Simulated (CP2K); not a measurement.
**PM3 run of CBrF3 (bromofluoroform)**

Aim: the vertical electron affinity of CBrF3 (bromofluoroform) at PM3, from 2 runs. 

The calculation is run with CP2K 2026.2.

2 further runs of the same task are left out: 1 that didn't finish, 1 set aside as unsound or not needed.

### 1 Starting point

CBrF3: 5 atoms, total charge 0, spin state singlet. SMILES: `FC(F)(F)Br`. The shape is that of a GFN2-xTB optimisation.

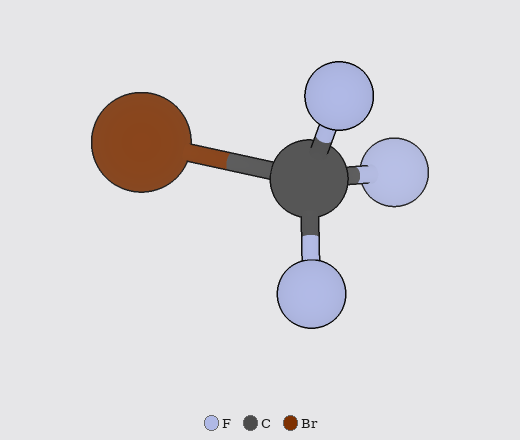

The structure, seen from a chosen angle (fluorine light blue, carbon dark grey, bromine brown).

### 2 Energy and gradient at PM3

Input file molecule.xyz:

```xyz
5

F      0.037440     0.052760     1.361290
C      0.042330    -0.095450     0.050760
F     -0.702390    -1.137770    -0.262490
F      1.279060    -0.319990    -0.348160
Br    -0.656440     1.500450    -0.801380
```

Input file job.inp:

```
&FORCE_EVAL
  METHOD QS
  &DFT
    &QS
      METHOD PM3
      EPS_DEFAULT 1.0E-10
      &SE
        &COULOMB
          CUTOFF [angstrom] 50
          RC_RANGE [angstrom] 0
        &END
        &EXCHANGE
          CUTOFF [angstrom] 50
          RC_RANGE [angstrom] 0
        &END
      &END
    &END
    ! no periodic images
    &POISSON
      PERIODIC NONE
      POISSON_SOLVER ANALYTIC
    &END
    &SCF
      SCF_GUESS ATOMIC
      EPS_SCF 1.0E-07
      MAX_SCF 80
      ADDED_MOS 8
      &DIAGONALIZATION
        ALGORITHM STANDARD
      &END
      &MIXING
        METHOD DIRECT_P_MIXING
        ALPHA 0.4
      &END
    &END
    &PRINT
      &MOMENTS
        PERIODIC F
        REFERENCE COM
        MAX_MOMENT 1
      &END
      &MO ON
        ENERGIES T
        OCCUPATION_NUMBERS T
        NDIGITS 6
        &EACH
          QS_SCF 0
        &END
        ADD_LAST NUMERIC
      &END
      &HIRSHFELD OFF
      &END
    &END
  &END
  &SUBSYS
    ! vacuum box
    &CELL
      ABC 18 18.6 18.2
      PERIODIC NONE
    &END
    &TOPOLOGY
      COORD_FILE_NAME molecule.xyz
      COORD_FILE_FORMAT XYZ
      &CENTER_COORDINATES
      &END
    &END
  &END
  ! extra output
  &PRINT
    &FORCES ON
    &END
  &END
&END

&GLOBAL
  PROJECT job
  RUN_TYPE ENERGY_FORCE
  PRINT_LEVEL MEDIUM
&END
```

Started as:

```
$ OMP_NUM_THREADS=1 cp2k.psmp job.inp > job.out
```

Output:

```text
CP2K| version string:                                       CP2K version 2026.2
[...]
 GLOBAL| Method name                                                        CP2K
[...]
 GLOBAL| Run type                                                   ENERGY_FORCE
[...]
 *** WARNING in qs_environment.F:2210 :: More added MOs requested than     ***
 *** available. The full set of unoccupied MOs will be used. Use           ***
 *** 'ADDED_MOS -1' to always use all available MOs and to get rid of this ***
[...]
                             - Atoms:                                          5
[...]
                             - Spherical basis functions:                     20
[...]
 Number of electrons:                                                         32
[...]
     1 P_Mix/Diag. 0.40E+00    0.0     0.56888731       -62.4710667123 -6.25E+01
[...]
    18 DIIS/Diag.  0.35E-07    0.0     0.00000009       -65.9332165369 -6.39E-13
  *** SCF run converged in    18 steps ***
  Core-core repulsion energy [eV]:                           2414.01404709092185
  Core Hamiltonian energy [eV]:                             -3090.52821411915420
  Two-electron integral energy [eV]:                        -2235.23979411212758
  Electronic energy [eV]:                                   -4208.14811117521822
  Total energy [eV]:                                        -1794.13406408429591
  Atomic reference energy [eV]:                              1787.34881183437119
  Heat of formation [kcal/mol]:                              -156.47164645810878
[...]
 SE_DIPOLE| Moment [Debye]          0.24303431      -0.56278724       0.30209676
 SE_DIPOLE| Derivative [a.u.]       0.00000000       0.00000000       0.00000000
 ENERGY| Total FORCE_EVAL ( QS ) energy [hartree]            -65.933216536946503
 FORCES| Atomic forces [hartree/bohr]
 FORCES|   Atom     x               y               z               |f|
 FORCES|      1  1.89170030E-03 -1.40263454E-03  2.86998873E-02   2.87963443E-02
 FORCES|      2 -7.08144305E-03  1.59293790E-02 -8.31533397E-03   1.93141588E-02
 FORCES|      3 -1.31015425E-02 -2.55534358E-02 -4.01272457E-03   2.89953523E-02
 FORCES|      4  2.66726381E-02 -8.65945562E-03 -5.78824396E-03   2.86342376E-02
 FORCES|      5 -8.38135281E-03  1.96861469E-02 -1.05835848E-02   2.38705618E-02
 FORCES| Sum     4.99600361E-16 -1.11022302E-16  3.33066907E-16
 FORCES| Total atomic force                                       6.10622664E-16
[...]
```

Wall time 0.89 s (1 thread of Intel Xeon at 2.60GHz (Ice Lake), shared host); peak memory 0.19 GiB.

### 3 The doublet anion at the same level

molecule.xyz is that of step 2.

Input file qs.inp:

```
&GLOBAL
  PROJECT qs
  RUN_TYPE ENERGY_FORCE
  PRINT_LEVEL MEDIUM
&END GLOBAL

&FORCE_EVAL
  METHOD Quickstep
  &DFT
    CHARGE -1
    MULTIPLICITY 2
    LSD T
    ! Quickstep
    &QS
      METHOD PM3
      EPS_DEFAULT 1.0E-10
      &SE
        &COULOMB
          CUTOFF [angstrom] 50
          RC_RANGE [angstrom] 0
        &END COULOMB
        &EXCHANGE
          CUTOFF [angstrom] 50
          RC_RANGE [angstrom] 0
        &END EXCHANGE
      &END SE
    &END QS
    &POISSON
      PERIODIC NONE
      POISSON_SOLVER ANALYTIC
    &END POISSON
    &SCF
      SCF_GUESS ATOMIC
      EPS_SCF 1.0E-07
      MAX_SCF 100
      ADDED_MOS 8
      &DIAGONALIZATION
        ALGORITHM STANDARD
      &END DIAGONALIZATION
      &MIXING
        METHOD DIRECT_P_MIXING
        ALPHA 0.4
      &END MIXING
    &END SCF
    &PRINT
      &MOMENTS
        PERIODIC F
        REFERENCE COM
        MAX_MOMENT 1
      &END MOMENTS
      &MO ON
        ENERGIES T
        OCCUPATION_NUMBERS T
        NDIGITS 6
        &EACH
          QS_SCF 0
        &END EACH
        ADD_LAST NUMERIC
      &END MO
      &HIRSHFELD OFF
      &END HIRSHFELD
    &END PRINT
  &END DFT
  ! structure
  &SUBSYS
    &CELL
      ABC 18 18.6 18.2
      PERIODIC NONE
    &END CELL
    &TOPOLOGY
      COORD_FILE_NAME molecule.xyz
      COORD_FILE_FORMAT XYZ
      &CENTER_COORDINATES
      &END CENTER_COORDINATES
    &END TOPOLOGY
  &END SUBSYS
  &PRINT
    &FORCES ON
    &END FORCES
  &END PRINT
&END FORCE_EVAL
```

Started as:

```
$ OMP_NUM_THREADS=1 cp2k.psmp qs.inp > qs.out
```

Output:

```text
CP2K| version string:                                       CP2K version 2026.2
[...]
 GLOBAL| Method name                                                        CP2K
[...]
 GLOBAL| Run type                                                   ENERGY_FORCE
[...]
 *** WARNING in qs_environment.F:2191 :: More ADDED_MOs requested for beta ***
 *** spin than available.                                                  ***
 *** WARNING in qs_environment.F:2210 :: More added MOs requested than     ***
 *** available. The full set of unoccupied MOs will be used. Use           ***
 *** 'ADDED_MOS -1' to always use all available MOs and to get rid of this ***
[...]
                             - Atoms:                                          5
[...]
                             - Spherical basis functions:                     20
[...]
 Number of electrons:                                                         17
[...]
     1 P_Mix/Diag. 0.40E+00    0.0     0.37568842       -62.8826923721 -6.29E+01
[...]
    21 DIIS/Diag.  0.31E-07    0.0     0.00000009       -66.0154039057 -1.99E-13
  *** SCF run converged in    21 steps ***
  Core-core repulsion energy [eV]:                           2414.01404709092185
  Core Hamiltonian energy [eV]:                             -3159.64144967844504
  Two-electron integral energy [eV]:                        -2101.48618706997740
  Electronic energy [eV]:                                   -4210.38454321343397
  Total energy [eV]:                                        -1796.37049612251167
  Atomic reference energy [eV]:                              1787.34881183437119
  Heat of formation [kcal/mol]:                              -208.04499853432230
[...]
 SE_DIPOLE| Moment [Debye]         -0.30209345       0.69050262      -0.36823951
 SE_DIPOLE| Derivative [a.u.]       0.00000000       0.00000000       0.00000000
 ENERGY| Total FORCE_EVAL ( QS ) energy [hartree]            -66.015403905659682
 FORCES| Atomic forces [hartree/bohr]
 FORCES|   Atom     x               y               z               |f|
 FORCES|      1  5.98924761E-03 -1.00839148E-02  4.09191415E-02   4.25668013E-02
 FORCES|      2 -7.13264627E-03  1.62574145E-02 -8.52082716E-03   1.96921981E-02
 FORCES|      3 -1.30343072E-02 -4.07116038E-02 -6.44587240E-04   4.27521150E-02
 FORCES|      4  3.76124368E-02 -1.94292239E-02 -2.87837289E-03   4.24320065E-02
 FORCES|      5 -2.34347310E-02  5.39673280E-02 -2.88753543E-02   6.55396460E-02
 FORCES| Sum     1.33226763E-15 -1.11022302E-16  0.00000000E+00
 FORCES| Total atomic force                                       1.33688556E-15
[...]
```

Wall time 1 s (1 thread of Intel Xeon at 2.60GHz (Ice Lake), shared host); peak memory 0.19 GiB.

### 4 What came out

At PM3:

| quantity | value |
| --- | --- |
| singlet CBrF3: total energy | -65.93322 Eh |
| singlet CBrF3: dipole moment | 0.68 D |
| singlet CBrF3: HOMO energy | -12.22 eV |
| singlet CBrF3: LUMO energy | -1.98 eV |
| singlet CBrF3: HOMO–LUMO gap | 10.24 eV |
| singlet CBrF3: heat of formation at this unrelaxed shape | -156.5 kcal/mol |
| singlet CBrF3: largest force on an atom | 1.491 eV/Å |
| doublet anion: total energy | -66.01540 Eh |
| doublet anion: HOMO energy (highest over α and β) | -2.49 eV |
| doublet anion: LUMO energy (lowest over α and β) | 6.98 eV |
| doublet anion: heat of formation at this unrelaxed shape | -208.0 kcal/mol |
| doublet anion: largest force on an atom | 3.370 eV/Å |
| vertical electron affinity (to the doublet anion) | 2.236 eV |

**Reading.** At fixed nuclei the extra electron is bound by 2.24 eV (216 kJ/mol). The largest force (singlet CBrF3) is 1.49 eV/Å: the shape isn't a stationary point for this species at this level. A minimal valence basis can't be trusted even for the sign of an electron affinity.
